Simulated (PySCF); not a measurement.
C$_{6}$H$_{8}$AsCu: geometry relaxation

The run: geometry relaxation of C$_{6}$H$_{8}$AsCu (Cu(AsH3)Ph), SMILES [AsH3]->[Cu][c]1ccccc1. Method and program: PBE0-D3(BJ)/def2-SVP geometry optimisation, gas phase (PySCF 2.14.0).

It belongs to a series of runs on one base structure; here: anion: Cl to Ph.

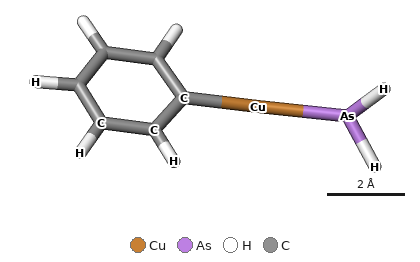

*The input geometry (stick view, seen at a tilt). Sticks mark near contacts.*

Bond lengths as drawn: As–Cu 2.35 Å, As–H 1.48 to 1.50 Å, C–C 1.30 to 1.40 Å, C–Cu 1.99 Å and C–H 1.09 to 1.20 Å.

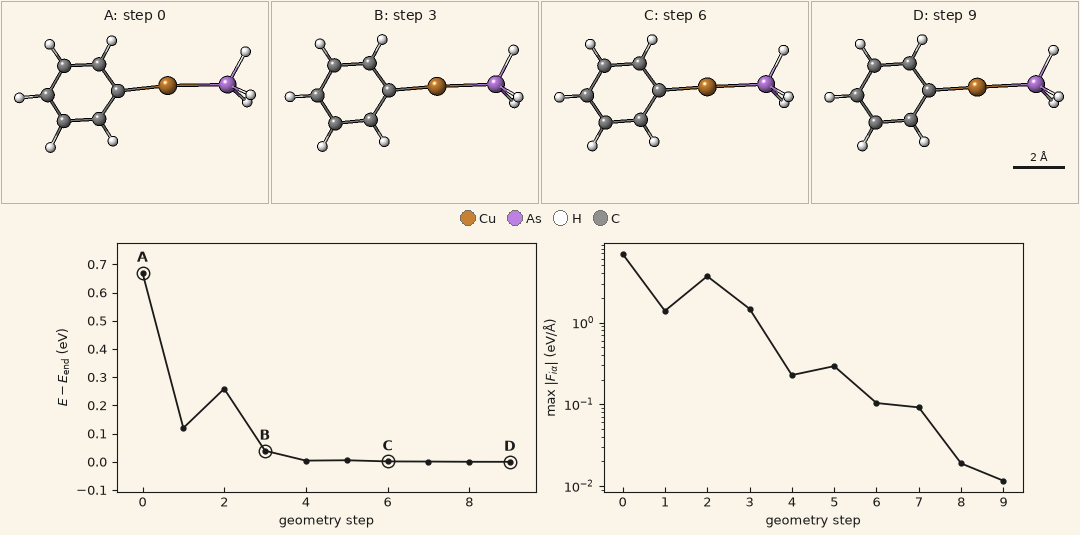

*Frames of the relaxation (ball-and-stick view, seen at a tilt) above the curves, on which the letters mark them (steps are counted from 0).*

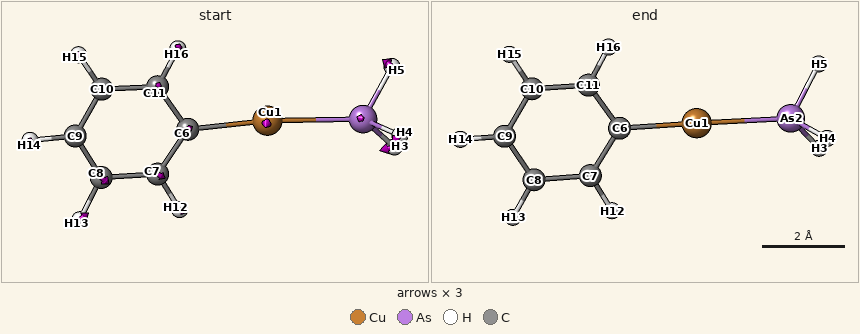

*Before (left) and after (right) the relaxation, at one scale (ball-and-stick view, seen at a tilt). The pink arrows give the displacements, magnified 3 times.*

H3 moves most after the best rigid fit: 0.13 Å. By element the largest moves are H 0.13 Å, C 0.10 Å, Cu 0.09 Å, As 0.07 Å. Among the contacts that change: C8–H13 1.203 → 1.094 Å, C8–C9 1.302 → 1.394 Å, Cu1–C6 1.987 → 1.909 Å, As2–H5 1.478 → 1.512 Å. Among the angles that change: H4–As2–H5 90.3° → 96.9°, As2–Cu1–C6 173.4° → 178.7°, C9–C8–H13 124.1° → 119.9°. The energy falls by 0.670 eV in 9 geometry steps. The largest force component goes from 6.9 to 0.012 eV/Å. (Atoms are counted from 1 in the order of the input.)

The input that produced these results follows, with the program's output.

Input file:
```
{"job": {"xc": "PBE0", "basis": "def2-SVP", "d3": "d3bj", "grid": 1, "maxiter": 40, "shake": 0.03, "kind": "geom"}, "charge": 0, "multiplicity": 1}
Cu     0.040940    -0.144100     1.770040
As    -0.049640    -0.088650     4.122070
H     -1.053860    -0.833210     4.945320
H     -0.120610     1.181600     4.894080
H      1.121470    -0.515750     4.915800
C     -0.012080    -0.004110    -0.211370
C     -1.144250    -0.090440    -0.977710
C     -1.124560    -0.032510    -2.377210
C      0.015840     0.073000    -2.996230
C      1.194730     0.118940    -2.309250
C      1.157130     0.080520    -0.929210
H     -2.114470    -0.165600    -0.457390
H     -2.191560    -0.073480    -2.932240
H     -0.020260     0.093200    -4.114520
H      2.133420     0.177800    -2.861770
H      2.133400     0.188850    -0.414000
```

The first line tells a small driver script what to run in PySCF; the rest is the geometry in Å.

Launch command:
```bash
OMP_NUM_THREADS=1 python <driver script> task.json out
```

What the program printed:
```
step   0  E = -4108.34950972  max force = 0.134723
step   1  E = -4108.36972886  max force = 0.027013
step   2  E = -4108.36462309  max force = 0.071777
step   3  E = -4108.37269124  max force = 0.028665
step   4  E = -4108.37397956  max force = 0.004425
step   5  E = -4108.37393284  max force = 0.005693
step   6  E = -4108.37408335  max force = 0.002015
step   7  E = -4108.37410200  max force = 0.001782
step   8  E = -4108.37413194  max force = 0.000367
step   9  E = -4108.37413793  max force = 0.000225
optimisation converged
```

Trajectory as extended XYZ (Å, eV, eV/Å), 10 frames, from step=0 to step=9:
```
16
Properties=species:S:1:pos:R:3:forces:R:3 step=0 energy=-111793.88441
Cu    0.0409   -0.1441    1.7700   -0.2678   0.2498  -0.6396
As   -0.0496   -0.0887    4.1221   -0.0323  -0.0182  -0.5773
H    -1.0539   -0.8332    4.9453   -0.2710  -0.1629   0.0701
H    -0.1206    1.1816    4.8941   -0.2664   0.5690   0.0345
H     1.1215   -0.5158    4.9158    0.6715  -0.4615   0.2456
C    -0.0121   -0.0041   -0.2114    0.1106  -0.4030   2.0969
C    -1.1442   -0.0904   -0.9777   -2.0182   0.0446   0.1166
C    -1.1246   -0.0325   -2.3772   -6.9277  -0.4871   1.7975
C     0.0158    0.0730   -2.9962    2.4632   0.1754  -4.8102
C     1.1947    0.1189   -2.3093    1.1847   0.0368   0.1987
C     1.1571    0.0805   -0.9292    2.4605   0.4900   0.0031
H    -2.1145   -0.1656   -0.4574    0.0937  -0.0393  -0.3168
H    -2.1916   -0.0735   -2.9322    2.5929   0.0788   1.0725
H    -0.0203    0.0932   -4.1145    0.3997   0.0620   0.7063
H     2.1334    0.1778   -2.8618    0.1547   0.0598   0.0986
H     2.1334    0.1888   -0.4140   -0.3480  -0.1942  -0.0965
16
Properties=species:S:1:pos:R:3:forces:R:3 step=1 energy=-111794.43461
Cu    0.0351   -0.1182    1.7341   -0.0655   0.1683  -0.1213
As   -0.0587   -0.0862    4.0677    0.2083  -0.0158   0.2429
H    -1.1091   -0.8417    4.8561    0.0139   0.0112  -0.0682
H    -0.2009    1.2267    4.8177   -0.0260  -0.0741  -0.1284
H     1.1374   -0.5796    4.8726   -0.1434   0.0248  -0.1229
C     0.0255    0.0024   -0.1910    0.2554  -0.2092   1.0442
C    -1.1948   -0.0765   -0.8829    1.2590   0.1763  -0.8563
C    -1.1517   -0.0403   -2.2883   -1.3891  -0.0958   0.0987
C     0.0010    0.0555   -3.0512    0.4823   0.0184   0.9868
C     1.1995    0.1274   -2.3265    0.3760   0.0017  -0.4788
C     1.2280    0.0994   -0.9317   -0.6949   0.0492  -0.2797
H    -2.1578   -0.1530   -0.3644    0.1096  -0.0048  -0.1140
H    -2.1143   -0.0924   -2.7875   -0.3107  -0.0279  -0.3767
H    -0.0200    0.0735   -4.1466   -0.0201   0.0017   0.1754
H     2.1420    0.1992   -2.8761    0.1053   0.0245  -0.0185
H     2.2044    0.1700   -0.4356   -0.1602  -0.0486   0.0166
16
Properties=species:S:1:pos:R:3:forces:R:3 step=2 energy=-111794.29567
Cu    0.0325   -0.1011    1.7267   -0.1109   0.0839   0.1227
As   -0.0403   -0.0806    4.0502    0.1507  -0.0415   0.2647
H    -1.1054   -0.8381    4.8225    0.0775   0.0434  -0.0861
H    -0.2096    1.2445    4.7790    0.0618  -0.1719  -0.0818
H     1.1587   -0.5979    4.8454   -0.2468   0.1407  -0.1206
C     0.0318   -0.0068   -0.1709    0.2905  -0.0191  -0.8370
C    -1.1600   -0.0703   -0.9324   -0.9848  -0.1025   0.4143
C    -1.2798   -0.0497   -2.3291    3.6909   0.2312   1.4472
C    -0.0138    0.0510   -2.9521   -0.0828   0.0702  -1.0700
C     1.2404    0.1324   -2.3080   -1.3827  -0.1258   0.5014
C     1.2401    0.0988   -0.9105   -0.4330  -0.0461   0.0296
H    -2.1082   -0.1505   -0.4000   -0.1851  -0.0200   0.3404
H    -2.2065   -0.1057   -2.8521   -0.7583  -0.0424  -0.4977
H     0.0094    0.0775   -4.0354   -0.0082   0.0009  -0.5279
H     2.1771    0.2134   -2.8726   -0.2272  -0.0182  -0.0471
H     2.1992    0.1491   -0.3943    0.1485   0.0171   0.1478
16
Properties=species:S:1:pos:R:3:forces:R:3 step=3 energy=-111794.51522
Cu    0.0235   -0.0993    1.7367   -0.0975   0.0826   0.0937
As   -0.0316   -0.0804    4.0608    0.1127  -0.0398   0.1773
H    -1.0898   -0.8377    4.8380    0.0456   0.0225  -0.0654
H    -0.1939    1.2402    4.7913    0.0439  -0.1056  -0.0558
H     1.1676   -0.5935    4.8469   -0.1615   0.0949  -0.0747
C     0.0104   -0.0080   -0.1639    0.2022  -0.0363  -0.4540
C    -1.1769   -0.0719   -0.9204   -0.4321  -0.0512   0.0037
C    -1.2234   -0.0464   -2.3206    1.4740   0.0905   0.5821
C     0.0015    0.0526   -2.9975   -0.0241   0.0527  -0.2111
C     1.2190    0.1306   -2.3066   -0.5970  -0.0599   0.2014
C     1.2074    0.0968   -0.9094   -0.1442  -0.0231   0.0150
H    -2.1383   -0.1523   -0.4051   -0.0674  -0.0075   0.1232
H    -2.1623   -0.1031   -2.8549   -0.3177  -0.0165  -0.2029
H     0.0193    0.0785   -4.0872   -0.0487  -0.0093  -0.1796
H     2.1655    0.2120   -2.8512   -0.0822  -0.0082  -0.0134
H     2.1677    0.1482   -0.3905    0.0941   0.0145   0.0606
16
Properties=species:S:1:pos:R:3:forces:R:3 step=4 energy=-111794.55027
Cu    0.0207   -0.0914    1.7355   -0.0372   0.0612   0.0231
As   -0.0392   -0.0785    4.0586    0.0283  -0.0214  -0.0158
H    -1.1000   -0.8376    4.8215   -0.0148  -0.0121  -0.0087
H    -0.1989    1.2341    4.7891   -0.0014   0.0189   0.0046
H     1.1458   -0.5822    4.8501    0.0101  -0.0045   0.0129
C     0.0254   -0.0147   -0.1723    0.0940  -0.0607   0.2121
C    -1.1741   -0.0810   -0.9048    0.0191   0.0117  -0.0513
C    -1.1921   -0.0448   -2.3000   -0.1004  -0.0030  -0.0059
C     0.0020    0.0601   -3.0082    0.0162   0.0034  -0.0374
C     1.2048    0.1280   -2.3078    0.1746   0.0163  -0.0714
C     1.2194    0.0904   -0.9135   -0.2275  -0.0034  -0.0457
H    -2.1353   -0.1623   -0.3847    0.0299  -0.0050   0.0132
H    -2.1460   -0.0988   -2.8355    0.0366   0.0028   0.0037
H    -0.0023    0.0892   -4.1014    0.0013  -0.0006   0.0073
H     2.1470    0.2102   -2.8573    0.0208   0.0029  -0.0266
H     2.1881    0.1455   -0.4031   -0.0497  -0.0064  -0.0141
16
Properties=species:S:1:pos:R:3:forces:R:3 step=5 energy=-111794.54900
Cu    0.0060   -0.0843    1.7441   -0.0328   0.0384  -0.0058
As   -0.0268   -0.0758    4.0666    0.0159  -0.0083  -0.0202
H    -1.0829   -0.8376    4.8336   -0.0081  -0.0064  -0.0060
H    -0.1810    1.2363    4.7996   -0.0037   0.0118   0.0078
H     1.1643   -0.5803    4.8476    0.0124  -0.0082   0.0120
C    -0.0013   -0.0208   -0.1649    0.0061  -0.0383  -0.0586
C    -1.1911   -0.0857   -0.9132    0.0683   0.0168  -0.0624
C    -1.1821   -0.0444   -2.3089   -0.1805  -0.0107  -0.0713
C     0.0157    0.0627   -3.0133    0.0347   0.0007  -0.0512
C     1.2162    0.1287   -2.3085   -0.2038  -0.0142   0.0846
C     1.1862    0.0857   -0.9135    0.2928   0.0273   0.1357
H    -2.1587   -0.1685   -0.4060    0.0022  -0.0050  -0.0147
H    -2.1279   -0.0965   -2.8577    0.0060   0.0007  -0.0024
H     0.0145    0.0940   -4.1063   -0.0259  -0.0011  -0.0030
H     2.1678    0.2124   -2.8428   -0.0178  -0.0020   0.0349
H     2.1467    0.1399   -0.3901    0.0341  -0.0014   0.0207
16
Properties=species:S:1:pos:R:3:forces:R:3 step=6 energy=-111794.55310
Cu    0.0076   -0.0799    1.7453   -0.0359   0.0299  -0.0021
As   -0.0289   -0.0751    4.0674    0.0207  -0.0039   0.0026
H    -1.0884   -0.8387    4.8290    0.0001  -0.0010  -0.0093
H    -0.1858    1.2364    4.8029   -0.0001  -0.0047   0.0022
H     1.1606   -0.5825    4.8513   -0.0066   0.0010   0.0008
C     0.0076   -0.0205   -0.1632    0.0175  -0.0261  -0.0948
C    -1.1794   -0.0848   -0.9179   -0.1021  -0.0029   0.0248
C    -1.1890   -0.0451   -2.3142    0.0403   0.0018   0.0036
C     0.0100    0.0618   -3.0182    0.0061  -0.0021   0.1036
C     1.2059    0.1277   -2.3034    0.0355   0.0051  -0.0451
C     1.1979    0.0865   -0.9074    0.0233   0.0089  -0.0064
H    -2.1444   -0.1681   -0.4066   -0.0175  -0.0049   0.0028
H    -2.1371   -0.0976   -2.8576   -0.0133  -0.0015   0.0119
H     0.0126    0.0934   -4.1112    0.0039   0.0002   0.0077
H     2.1555    0.2115   -2.8408    0.0065   0.0003   0.0071
H     2.1612    0.1410   -0.3891    0.0216   0.0000  -0.0094
16
Properties=species:S:1:pos:R:3:forces:R:3 step=7 energy=-111794.55360
Cu    0.0081   -0.0749    1.7385   -0.0084   0.0268   0.0107
As   -0.0349   -0.0745    4.0604    0.0167  -0.0023   0.0032
H    -1.0974   -0.8404    4.8151   -0.0027  -0.0030  -0.0042
H    -0.1945    1.2343    4.8001   -0.0004  -0.0031   0.0030
H     1.1512   -0.5847    4.8476   -0.0063   0.0006  -0.0017
C     0.0177   -0.0184   -0.1698    0.0199  -0.0236   0.0805
C    -1.1794   -0.0842   -0.9092    0.0549   0.0057  -0.0255
C    -1.1909   -0.0460   -2.3047   -0.0014  -0.0003   0.0141
C     0.0079    0.0602   -3.0080    0.0019   0.0033  -0.0564
C     1.2111    0.1279   -2.3068    0.0062   0.0003   0.0065
C     1.2109    0.0886   -0.9114   -0.0916  -0.0026  -0.0165
H    -2.1415   -0.1676   -0.3912    0.0164  -0.0009   0.0007
H    -2.1409   -0.0991   -2.8458    0.0173   0.0006  -0.0031
H     0.0050    0.0905   -4.1011    0.0004   0.0000  -0.0024
H     2.1567    0.2110   -2.8510   -0.0018   0.0009  -0.0102
H     2.1765    0.1436   -0.3962   -0.0210  -0.0023   0.0012
16
Properties=species:S:1:pos:R:3:forces:R:3 step=8 energy=-111794.55442
Cu    0.0036   -0.0703    1.7419   -0.0111   0.0189   0.0013
As   -0.0314   -0.0733    4.0636    0.0101   0.0004  -0.0015
H    -1.0928   -0.8411    4.8180   -0.0021  -0.0023  -0.0035
H    -0.1894    1.2336    4.8068   -0.0010  -0.0017   0.0048
H     1.1559   -0.5857    4.8469   -0.0014  -0.0018   0.0002
C     0.0107   -0.0189   -0.1668    0.0044  -0.0145   0.0022
C    -1.1814   -0.0846   -0.9140    0.0073   0.0005  -0.0023
C    -1.1884   -0.0464   -2.3096   -0.0030  -0.0003  -0.0028
C     0.0110    0.0602   -3.0122    0.0005   0.0001  -0.0003
C     1.2104    0.1277   -2.3047   -0.0021   0.0003  -0.0004
C     1.2028    0.0882   -0.9091   -0.0018   0.0021   0.0034
H    -2.1454   -0.1682   -0.4003    0.0011  -0.0015  -0.0009
H    -2.1365   -0.0997   -2.8533   -0.0007  -0.0006  -0.0008
H     0.0111    0.0904   -4.1053    0.0000   0.0001   0.0002
H     2.1587    0.2110   -2.8443    0.0001   0.0007   0.0003
H     2.1666    0.1434   -0.3911   -0.0004  -0.0004   0.0001
16
Properties=species:S:1:pos:R:3:forces:R:3 step=9 energy=-111794.55458
Cu   -0.0002   -0.0631    1.7425   -0.0060   0.0116  -0.0009
As   -0.0308   -0.0720    4.0641    0.0047   0.0023  -0.0010
H    -1.0923   -0.8432    4.8150   -0.0012  -0.0015  -0.0025
H    -0.1882    1.2313    4.8137   -0.0007  -0.0023   0.0047
H     1.1565   -0.5887    4.8444   -0.0004  -0.0020  -0.0007
C     0.0085   -0.0173   -0.1664   -0.0029  -0.0062  -0.0101
C    -1.1821   -0.0840   -0.9159   -0.0013  -0.0025   0.0045
C    -1.1874   -0.0474   -2.3116   -0.0015  -0.0003  -0.0055
C     0.0128    0.0589   -3.0129   -0.0021  -0.0004   0.0065
C     1.2109    0.1274   -2.3033   -0.0002   0.0003  -0.0005
C     1.2011    0.0895   -0.9076    0.0098   0.0009   0.0036
H    -2.1468   -0.1676   -0.4035   -0.0012  -0.0007  -0.0011
H    -2.1349   -0.1016   -2.8565    0.0001  -0.0006   0.0015
H     0.0143    0.0880   -4.1059    0.0006   0.0002   0.0005
H     2.1601    0.2105   -2.8414    0.0003   0.0007   0.0012
H     2.1642    0.1454   -0.3885    0.0020   0.0006  -0.0002
```

Summary:

| quantity | value |
| --- | --- |
| outcome | converged |
| total energy | −4108.374138 hartree |
| dipole moment | 6.71 D |
| point group | C1 |
| hardware | 1 CPU thread, shared host |
| wall time | 4.3 min |
| peak memory | 0.91 GiB |

Hardware: one thread of Arm Neoverse V1. The machine was shared with other jobs.
